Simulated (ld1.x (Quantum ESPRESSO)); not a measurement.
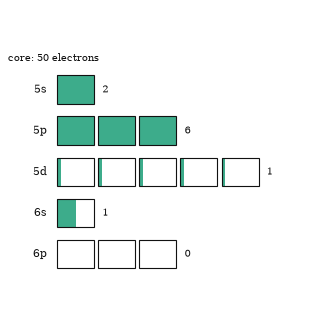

Figure 1. The valence shells of the reference configuration: a box for each of the 2l + 1 orbitals, shaded by the share of the shell that is filled, with the electron count at the right.

Pseudopotential generation: Pm (part 1 of 2)

System: promethium (Pm, Z = 61), core [Kr] 4d10 4f4, reference valence 5s2 5p6 5d1 6s1 6p0 (an ion of charge +1), valence charge 11.
Method: RRKJ potential, PBE, fully relativistic, made with ld1.x (Quantum ESPRESSO) 7.5.

**Input file**
```
 &input
   title='Pm', zed=61., rel=2, dft='PBE', iswitch=3,
   config='[Xe] 4f4 5d1 5f-2 6s1 6p0', rel_dist='average',
   nld=7, rlderiv=3.05, eminld=-6.0, emaxld=5.0, deld=0.02
 /
 &inputp
   pseudotype=2, tm=.false., rho0=0.02, lloc=-2, rcloc=2.70,
   nlcc=.false.,
   file_pseudopw='Pm.UPF', file_wfcaegen='ae.wfc', file_wfcncgen='nc.wfc', file_beta='beta', file_chi='chi'
 /
4
5S  1  0   2.00   0.00  1.30  1.30  0.0
5P  2  1   6.00   0.00  2.80  2.80  0.0
5D  3  2   1.00   0.00  2.00  2.00  0.0
5F  4  3  -2.00   0.20  2.70  2.70  0.0
 &test
   configts(1)='5s2 5p6 5d1 6s1 6p0'
 /
```

**Input of the test run**
```
 &input
   title='Pm', zed=61., rel=2, dft='PBE', iswitch=2,
   config='[Xe] 4f4 5d1 5f-2 6s1 6p0', rel_dist='average'
 /
 &test
   file_pseudo='Pm.UPF', nconf=8,
   configts(1)='5s2 5p6 5d1 6s1 6p0',
   configts(2)='5s2 5p6 5d1 6s2 6p0',
   configts(3)='5s2 5p6 5d1 6s0 6p0',
   configts(4)='5s2 5p6 5d0 6s0 6p0',
   configts(5)='5s1 5p6 5d1 6s2 6p0',
   configts(6)='5s2 5p6 5d1.5 6s1.5 6p0',
   configts(7)='5s2 5p6 5d2 6s1 6p0',
   configts(8)='5s2 5p6 5d1 6s0 6p1'
 /
```

Launched with:
```bash
ld1.x < Pm.in > Pm.out
```

**Output**
```
     Program LD1 v.7.5
     --------------------------- All-electron run ----------------------------

     Pm
     dirac relativistic calculation

     atomic number is 61.00
     dft =PBE   lsd =0 sic =0 latt =0  beta=0.20 tr2=1.0E-14
     Exchange-correlation= PBE
                           (   1   4   3   4   0   0   0)
     mesh =1259 r(mesh) = 100.89962 a.u. xmin = -7.00 dx = 0.01250
     1 Ry =  13.60569312 eV, c = 137.03599908

     n l j   nl                  e(Ry)          e(Ha)          e(eV)
     Spin orbit split results
     1 0 0.5 1S 1( 2.00)     -3306.9543     -1653.4771    -44993.4050
     2 0 0.5 2S 1( 2.00)      -538.2042      -269.1021     -7322.6407
     2 1 0.5 2P 1( 2.00)      -509.6713      -254.8357     -6934.4317
     2 1 1.5 2P 1( 4.00)      -468.4972      -234.2486     -6374.2290
     3 0 0.5 3S 1( 2.00)      -118.1588       -59.0794     -1607.6328
     3 1 0.5 3P 1( 2.00)      -105.9359       -52.9679     -1441.3308
     3 1 1.5 3P 1( 4.00)       -97.6578       -48.8289     -1328.7025
     4 0 0.5 4S 1( 2.00)       -24.2604       -12.1302      -330.0797
     4 1 0.5 4P 1( 2.00)       -19.6064        -9.8032      -266.7588
     4 1 1.5 4P 1( 4.00)       -17.7906        -8.8953      -242.0540
     3 2 1.5 3D 1( 4.00)       -76.4305       -38.2153     -1039.8901
     3 2 2.5 3D 1( 6.00)       -74.6373       -37.3186     -1015.4919
     5 0 0.5 5S 1( 2.00)        -3.7690        -1.8845       -51.2797
     5 1 0.5 5P 1( 2.00)        -2.4926        -1.2463       -33.9134
     5 1 1.5 5P 1( 4.00)        -2.2351        -1.1175       -30.4096
     4 2 1.5 4D 1( 4.00)       -10.1341        -5.0670      -137.8813
     4 2 2.5 4D 1( 6.00)        -9.8097        -4.9048      -133.4673
     4 3 2.5 4F 1( 1.71)        -1.0212        -0.5106       -13.8935
     4 3 3.5 4F 1( 2.29)        -0.9827        -0.4914       -13.3710
     5 2 1.5 5D 1( 0.40)        -0.6399        -0.3200        -8.7069
     5 2 2.5 5D 1( 0.60)        -0.6199        -0.3099        -8.4336
     6 0 0.5 6S 1( 1.00)        -0.6532        -0.3266        -8.8875
     6 1 0.5 6P 1( 0.00)        -0.4294        -0.2147        -5.8427
     6 1 1.5 6P 1( 0.00)        -0.4045        -0.2022        -5.5032
     Averaged results
     1 0     1S 1( 2.00)     -3306.9543     -1653.4771    -44993.4050
     2 0     2S 1( 2.00)      -538.2042      -269.1021     -7322.6407
     2 1     2P 1( 6.00)      -482.2219      -241.1110     -6560.9632
     3 0     3S 1( 2.00)      -118.1588       -59.0794     -1607.6328
     3 1     3P 1( 6.00)      -100.4172       -50.2086     -1366.2453
     4 0     4S 1( 2.00)       -24.2604       -12.1302      -330.0797
     4 1     4P 1( 6.00)       -18.3959        -9.1979      -250.2889
     3 2     3D 1(10.00)       -75.3546       -37.6773     -1025.2512
     5 0     5S 1( 2.00)        -3.7690        -1.8845       -51.2797
     5 1     5P 1( 6.00)        -2.3209        -1.1605       -31.5775
     4 2     4D 1(10.00)        -9.9394        -4.9697      -135.2329
     4 3     4F 1( 4.00)        -0.9992        -0.4996       -13.5949
     5 2     5D 1( 1.00)        -0.6279        -0.3139        -8.5429
     6 0     6S 1( 1.00)        -0.6532        -0.3266        -8.8875
     6 1     6P 1( 0.00)        -0.4128        -0.2064        -5.6164

     final scf error:  5.7E-15 reached in  28 iterations

     Etot =  -20053.617975 Ry,  -10026.808987 Ha, -272843.372168 eV

     Ekin =   21687.414899 Ry,   10843.707449 Ha,  295072.311742 eV
     Encl =  -49015.711417 Ry,  -24507.855709 Ha, -666892.727749 eV
     Eh   =    7733.076816 Ry,    3866.538408 Ha,  105213.870059 eV
     Exc  =    -458.398272 Ry,    -229.199136 Ha,   -6236.826221 eV

     normalization and overlap integrals

     s(1S/1S) =  1.000000  <r> =   0.0232  <r2> =    0.0007  r(max) =   0.0148
     s(2S/2S) =  1.000000  <r> =   0.0985  <r2> =    0.0115  r(max) =   0.0843
     s(2P/2P) =  1.000000  <r> =   0.0824  <r2> =    0.0084  r(max) =   0.0640
     s(2P/2P) =  1.000000  <r> =   0.0890  <r2> =    0.0096  r(max) =   0.0690
     s(3S/3S) =  1.000000  <r> =   0.2601  <r2> =    0.0775  r(max) =   0.2379
     s(3P/3P) =  1.000000  <r> =   0.2498  <r2> =    0.0726  r(max) =   0.2263
     s(3P/3P) =  1.000000  <r> =   0.2624  <r2> =    0.0798  r(max) =   0.2379
     s(4S/4S) =  1.000000  <r> =   0.5919  <r2> =    0.3955  r(max) =   0.5497
     s(4P/4P) =  1.000000  <r> =   0.6069  <r2> =    0.4190  r(max) =   0.5566
     s(4P/4P) =  1.000000  <r> =   0.6351  <r2> =    0.4587  r(max) =   0.5852
     s(3D/3D) =  1.000000  <r> =   0.2339  <r2> =    0.0645  r(max) =   0.1900
     s(3D/3D) =  1.000000  <r> =   0.2379  <r2> =    0.0665  r(max) =   0.1924
     s(5S/5S) =  1.000000  <r> =   1.4174  <r2> =    2.2579  r(max) =   1.2701
     s(5P/5P) =  1.000000  <r> =   1.5878  <r2> =    2.8574  r(max) =   1.3863
     s(5P/5P) =  1.000000  <r> =   1.6749  <r2> =    3.1811  r(max) =   1.4574
     s(4D/4D) =  1.000000  <r> =   0.6790  <r2> =    0.5349  r(max) =   0.6000
     s(4D/4D) =  1.000000  <r> =   0.6890  <r2> =    0.5506  r(max) =   0.6075
     s(4F/4F) =  1.000000  <r> =   0.9509  <r2> =    1.1855  r(max) =   0.6229
     s(4F/4F) =  1.000000  <r> =   0.9626  <r2> =    1.2180  r(max) =   0.6307
     s(5D/5D) =  1.000000  <r> =   2.5861  <r2> =    7.9248  r(max) =   1.9920
     s(5D/5D) =  1.000000  <r> =   2.6428  <r2> =    8.2780  r(max) =   2.0170
     s(6S/6S) =  1.000000  <r> =   3.8131  <r2> =   16.3221  r(max) =   3.3674
     s(6P/6P) =  1.000000  <r> =   4.6786  <r2> =   24.6211  r(max) =   4.1129
     s(6P/6P) =  1.000000  <r> =   4.8918  <r2> =   26.8805  r(max) =   4.2701

     ------------------------ End of All-electron run ------------------------

     --------------------- Generating NC pseudopotential ---------------------

      Generating local potential from pseudized AE potential:
      Matching radius rcloc =   2.7000
      Enforcing V''(0)=0 (lloc=-2)

      Local pseudo, rcloc= 2.689 Estimated cut-off energy=     4.45 Ry

     Fully relativistic calculation: |psi|^2

     Wfc 5S LC norm =  0.99975973 SC norm =  0.00024023 missing  0.00000004

     Wfc 5P LC norm =  0.99980849 SC norm =  0.00019144 missing  0.00000007

     Wfc 5P LC norm =  0.99982687 SC norm =  0.00017282 missing  0.00000031

     Wfc 5D LC norm =  0.99992619 SC norm =  0.00007377 missing  0.00000004

     Wfc 5D LC norm =  0.99992934 SC norm =  0.00006713 missing  0.00000353

      Wfc   5S  rcut= 1.302  Estimated cut-off energy=       26.47 Ry
      Using 4 Bessel functions for this wfc, rho(0) = 0.020
      This function has    0 nodes for 0 < r <    1.302

      Wfc   5P  rcut= 2.827  Estimated cut-off energy=       23.38 Ry
      This function has    0 nodes for 0 < r <    2.827

      Wfc   5P  rcut= 2.827  Estimated cut-off energy=       23.25 Ry
      This function has    0 nodes for 0 < r <    2.827

      Wfc   5D  rcut= 1.992  Estimated cut-off energy=       57.86 Ry
      This function has    0 nodes for 0 < r <    1.992

      Wfc   5D  rcut= 1.992  Estimated cut-off energy=       57.79 Ry
      This function has    0 nodes for 0 < r <    1.992

      Wfc   5F  rcut= 2.689  Estimated cut-off energy=       39.07 Ry
      This function has    0 nodes for 0 < r <    2.689

      Wfc   5F  rcut= 2.689  Estimated cut-off energy=       39.05 Ry
      This function has    0 nodes for 0 < r <    2.689

     ------------------- End of pseudopotential generation -------------------

     --------------------------- All-electron run ----------------------------

     Pm
     dirac relativistic calculation

     atomic number is 61.00
     dft =PBE   lsd =0 sic =0 latt =0  beta=0.20 tr2=1.0E-14
     Exchange-correlation= PBE
                           (   1   4   3   4   0   0   0)
     mesh =1259 r(mesh) = 100.89962 a.u. xmin = -7.00 dx = 0.01250
     1 Ry =  13.60569312 eV, c = 137.03599908

     n l j   nl                  e(Ry)          e(Ha)          e(eV)
     Spin orbit split results
     1 0 0.5 1S 1( 2.00)     -3306.9543     -1653.4771    -44993.4050
     2 0 0.5 2S 1( 2.00)      -538.2042      -269.1021     -7322.6407
     2 1 0.5 2P 1( 2.00)      -509.6713      -254.8357     -6934.4317
     2 1 1.5 2P 1( 4.00)      -468.4972      -234.2486     -6374.2290
     3 0 0.5 3S 1( 2.00)      -118.1588       -59.0794     -1607.6328
     3 1 0.5 3P 1( 2.00)      -105.9359       -52.9679     -1441.3308
     3 1 1.5 3P 1( 4.00)       -97.6578       -48.8289     -1328.7025
     4 0 0.5 4S 1( 2.00)       -24.2604       -12.1302      -330.0797
     4 1 0.5 4P 1( 2.00)       -19.6064        -9.8032      -266.7588
     4 1 1.5 4P 1( 4.00)       -17.7906        -8.8953      -242.0540
     3 2 1.5 3D 1( 4.00)       -76.4305       -38.2153     -1039.8901
     3 2 2.5 3D 1( 6.00)       -74.6373       -37.3186     -1015.4919
     5 0 0.5 5S 1( 2.00)        -3.7690        -1.8845       -51.2797
     5 1 0.5 5P 1( 2.00)        -2.4926        -1.2463       -33.9134
     5 1 1.5 5P 1( 4.00)        -2.2351        -1.1175       -30.4096
     4 2 1.5 4D 1( 4.00)       -10.1341        -5.0670      -137.8813
     4 2 2.5 4D 1( 6.00)        -9.8097        -4.9048      -133.4673
     4 3 2.5 4F 1( 1.71)        -1.0212        -0.5106       -13.8935
     4 3 3.5 4F 1( 2.29)        -0.9827        -0.4914       -13.3710
     5 2 1.5 5D 1( 0.40)        -0.6399        -0.3200        -8.7069
     5 2 2.5 5D 1( 0.60)        -0.6199        -0.3099        -8.4336
     6 0 0.5 6S 1( 1.00)        -0.6532        -0.3266        -8.8875
     6 1 0.5 6P 1( 0.00)        -0.4294        -0.2147        -5.8427
     6 1 1.5 6P 1( 0.00)        -0.4045        -0.2022        -5.5032
     Averaged results
     1 0     1S 1( 2.00)     -3306.9543     -1653.4771    -44993.4050
     2 0     2S 1( 2.00)      -538.2042      -269.1021     -7322.6407
     2 1     2P 1( 6.00)      -482.2219      -241.1110     -6560.9632
     3 0     3S 1( 2.00)      -118.1588       -59.0794     -1607.6328
     3 1     3P 1( 6.00)      -100.4172       -50.2086     -1366.2453
     4 0     4S 1( 2.00)       -24.2604       -12.1302      -330.0797
     4 1     4P 1( 6.00)       -18.3959        -9.1979      -250.2889
     3 2     3D 1(10.00)       -75.3546       -37.6773     -1025.2512
     5 0     5S 1( 2.00)        -3.7690        -1.8845       -51.2797
     5 1     5P 1( 6.00)        -2.3209        -1.1605       -31.5775
     4 2     4D 1(10.00)        -9.9394        -4.9697      -135.2329
     4 3     4F 1( 4.00)        -0.9992        -0.4996       -13.5949
     5 2     5D 1( 1.00)        -0.6279        -0.3139        -8.5429
     6 0     6S 1( 1.00)        -0.6532        -0.3266        -8.8875
     6 1     6P 1( 0.00)        -0.4128        -0.2064        -5.6164

     final scf error:  5.7E-15 reached in  28 iterations

     Etot =  -20053.617975 Ry,  -10026.808987 Ha, -272843.372168 eV

     Ekin =   21687.414899 Ry,   10843.707449 Ha,  295072.311742 eV
     Encl =  -49015.711417 Ry,  -24507.855709 Ha, -666892.727749 eV
     Eh   =    7733.076816 Ry,    3866.538408 Ha,  105213.870059 eV
     Exc  =    -458.398272 Ry,    -229.199136 Ha,   -6236.826221 eV

     normalization and overlap integrals

     s(1S/1S) =  1.000000  <r> =   0.0232  <r2> =    0.0007  r(max) =   0.0148
     s(2S/2S) =  1.000000  <r> =   0.0985  <r2> =    0.0115  r(max) =   0.0843
     s(2P/2P) =  1.000000  <r> =   0.0824  <r2> =    0.0084  r(max) =   0.0640
     s(2P/2P) =  1.000000  <r> =   0.0890  <r2> =    0.0096  r(max) =   0.0690
     s(3S/3S) =  1.000000  <r> =   0.2601  <r2> =    0.0775  r(max) =   0.2379
     s(3P/3P) =  1.000000  <r> =   0.2498  <r2> =    0.0726  r(max) =   0.2263
     s(3P/3P) =  1.000000  <r> =   0.2624  <r2> =    0.0798  r(max) =   0.2379
     s(4S/4S) =  1.000000  <r> =   0.5919  <r2> =    0.3955  r(max) =   0.5497
     s(4P/4P) =  1.000000  <r> =   0.6069  <r2> =    0.4190  r(max) =   0.5566
     s(4P/4P) =  1.000000  <r> =   0.6351  <r2> =    0.4587  r(max) =   0.5852
     s(3D/3D) =  1.000000  <r> =   0.2339  <r2> =    0.0645  r(max) =   0.1900
     s(3D/3D) =  1.000000  <r> =   0.2379  <r2> =    0.0665  r(max) =   0.1924
     s(5S/5S) =  1.000000  <r> =   1.4174  <r2> =    2.2579  r(max) =   1.2701
     s(5P/5P) =  1.000000  <r> =   1.5878  <r2> =    2.8574  r(max) =   1.3863
     s(5P/5P) =  1.000000  <r> =   1.6749  <r2> =    3.1811  r(max) =   1.4574
     s(4D/4D) =  1.000000  <r> =   0.6790  <r2> =    0.5349  r(max) =   0.6000
     s(4D/4D) =  1.000000  <r> =   0.6890  <r2> =    0.5506  r(max) =   0.6075
     s(4F/4F) =  1.000000  <r> =   0.9509  <r2> =    1.1855  r(max) =   0.6229
     s(4F/4F) =  1.000000  <r> =   0.9626  <r2> =    1.2180  r(max) =   0.6307
     s(5D/5D) =  1.000000  <r> =   2.5861  <r2> =    7.9248  r(max) =   1.9920
     s(5D/5D) =  1.000000  <r> =   2.6428  <r2> =    8.2780  r(max) =   2.0170
     s(6S/6S) =  1.000000  <r> =   3.8131  <r2> =   16.3221  r(max) =   3.3674
     s(6P/6P) =  1.000000  <r> =   4.6786  <r2> =   24.6211  r(max) =   4.1129
     s(6P/6P) =  1.000000  <r> =   4.8918  <r2> =   26.8805  r(max) =   4.2701

     ------------------------ End of All-electron run ------------------------

     Computing logarithmic derivative in   3.06607
     Message from routine compute phi:
     negative determinant

      ld=  -0.220148 f2ae  0.114567 faenor  0.603167
     Computing logarithmic derivative in   3.06607
     Computing the partial wave expansion
     R is outside the sphere for l=    0 j= 0.50
     R is outside the sphere for l=    1 j= 0.50
     R is outside the sphere for l=    1 j= 1.50
     R is outside the sphere for l=    2 j= 1.50
     R is outside the sphere for l=    2 j= 2.50
     R is outside the sphere for l=    3 j= 2.50
     R is outside the sphere for l=    3 j= 3.50

     ---------------------- Testing the pseudopotential ----------------------

     Pm
     dirac relativistic calculation

     atomic number is 61.00   valence charge is 11.00
     dft =PBE   lsd =0 sic =0 latt =0  beta=0.20 tr2=1.0E-14
     mesh =1259 r(mesh) = 100.89962 xmin = -7.00 dx = 0.01250

     n l  j  nl             e AE (Ry)       e PS (Ry)    De AE-PS (Ry)
     1 0 0.5 5S   1( 2.00)       -3.76899       -3.76899       -0.00000
     2 1 0.5 5P   1( 2.00)       -2.49259       -2.49259       -0.00000
     2 1 1.5 5P   1( 4.00)       -2.23507       -2.23507       -0.00000
     3 2 1.5 5D   1( 0.40)       -0.63995       -0.63995       -0.00000
     3 2 2.5 5D   1( 0.60)       -0.61986       -0.61986        0.00000
     2 0 0.5 6S   1( 1.00)       -0.65322       -0.64777       -0.00545  !
     3 1 0.5 6P   1( 0.00)       -0.42943       -0.42374       -0.00568  !
     3 1 1.5 6P   1( 0.00)       -0.40448       -0.40221       -0.00227

     eps = 2.1E-16  iter = 10

     Etot =  -20053.617975 Ry,  -10026.808987 Ha, -272843.372168 eV
     Etotps =   -69.191243 Ry,     -34.595621 Ha,    -941.394818 eV

     Ekin =      18.462136 Ry,       9.231068 Ha,     251.190157 eV
     Encl =    -114.053670 Ry,     -57.026835 Ha,   -1551.779234 eV
     Ehrt =      48.979415 Ry,      24.489707 Ha,     666.398886 eV
     Ecxc =      -8.533651 Ry,      -4.266826 Ha,    -116.106242 eV
     Epseu=     -14.045472 Ry,      -7.022736 Ha,    -191.098385 eV

     ---------------------- End of pseudopotential test ----------------------
```

**Output of the test run (extracts)**
```
     ---------------------- Testing the pseudopotential ----------------------

     Pm
     dirac relativistic calculation

     atomic number is 61.00   valence charge is 11.00
     dft =PBE   lsd =0 sic =0 latt =0  beta=0.20 tr2=1.0E-14
     mesh =1259 r(mesh) = 100.89962 xmin = -7.00 dx = 0.01250

     n l  j  nl             e AE (Ry)       e PS (Ry)    De AE-PS (Ry)
     1 0 0.5 5S   1( 2.00)       -3.76899       -3.76899       -0.00000
     2 1 0.5 5P   1( 2.00)       -2.49259       -2.49259       -0.00000
     2 1 1.5 5P   1( 4.00)       -2.23507       -2.23507       -0.00000
     3 2 1.5 5D   1( 0.40)       -0.63995       -0.63995       -0.00000
     3 2 2.5 5D   1( 0.60)       -0.61986       -0.61986        0.00000
     2 0 0.5 6S   1( 1.00)       -0.65322       -0.64777       -0.00545  !
     3 1 0.5 6P   1( 0.00)       -0.42943       -0.42374       -0.00568  !
     3 1 1.5 6P   1( 0.00)       -0.40448       -0.40221       -0.00227

     eps = 5.2E-15  iter = 16

     Etot =  -20053.617975 Ry,  -10026.808987 Ha, -272843.372168 eV
     Etotps =   -69.191243 Ry,     -34.595622 Ha,    -941.394821 eV

     Ekin =      18.462136 Ry,       9.231068 Ha,     251.190154 eV
     Encl =    -114.053670 Ry,     -57.026835 Ha,   -1551.779235 eV
     Ehrt =      48.979415 Ry,      24.489707 Ha,     666.398887 eV
     Ecxc =      -8.533651 Ry,      -4.266826 Ha,    -116.106242 eV
     Epseu=     -14.045472 Ry,      -7.022736 Ha,    -191.098386 eV

     ---------------------- End of pseudopotential test ----------------------

     ---------------------- Testing the pseudopotential ----------------------

     Pm
     dirac relativistic calculation

     atomic number is 61.00   valence charge is 11.00
     dft =PBE   lsd =0 sic =0 latt =0  beta=0.20 tr2=1.0E-14
     mesh =1259 r(mesh) = 100.89962 xmin = -7.00 dx = 0.01250

     n l  j  nl             e AE (Ry)       e PS (Ry)    De AE-PS (Ry)
     1 0 0.5 5S   1( 2.00)       -3.31814       -3.31728       -0.00086
     2 1 0.5 5P   1( 2.00)       -2.04223       -2.04179       -0.00044
     2 1 1.5 5P   1( 4.00)       -1.78519       -1.78506       -0.00013
     3 2 1.5 5D   1( 0.40)       -0.21895       -0.22025        0.00130
     3 2 2.5 5D   1( 0.60)       -0.20150       -0.20284        0.00134
     2 0 0.5 6S   1( 2.00)       -0.28894       -0.28567       -0.00328
     3 1 0.5 6P   1( 0.00)       -0.10931       -0.10729       -0.00202
     3 1 1.5 6P   1( 0.00)       -0.09402       -0.09391       -0.00011

     eps = 6.1E-15  iter = 16

     Etot =  -20054.085401 Ry,  -10027.042700 Ha, -272849.731824 eV
     Etotps =   -69.654306 Ry,     -34.827153 Ha,    -947.695108 eV
     dEtot_ae =      -0.467426 Ry
     dEtot_ps =      -0.463063 Ry,   Delta E=      -0.004364 Ry

     Ekin =      18.546308 Ry,       9.273154 Ha,     252.335372 eV
     Encl =    -119.019800 Ry,     -59.509900 Ha,   -1619.346868 eV
     Ehrt =      53.631663 Ry,      26.815832 Ha,     729.695950 eV
     Ecxc =      -8.816184 Ry,      -4.408092 Ha,    -119.950292 eV
     Epseu=     -13.996293 Ry,      -6.998147 Ha,    -190.429270 eV

     ---------------------- End of pseudopotential test ----------------------
```

(Continued in part 2.) Outcome of the run: generated, with a ghost state.

Time and hardware: the run behind this took 2.7 s on one thread (processor not recorded).
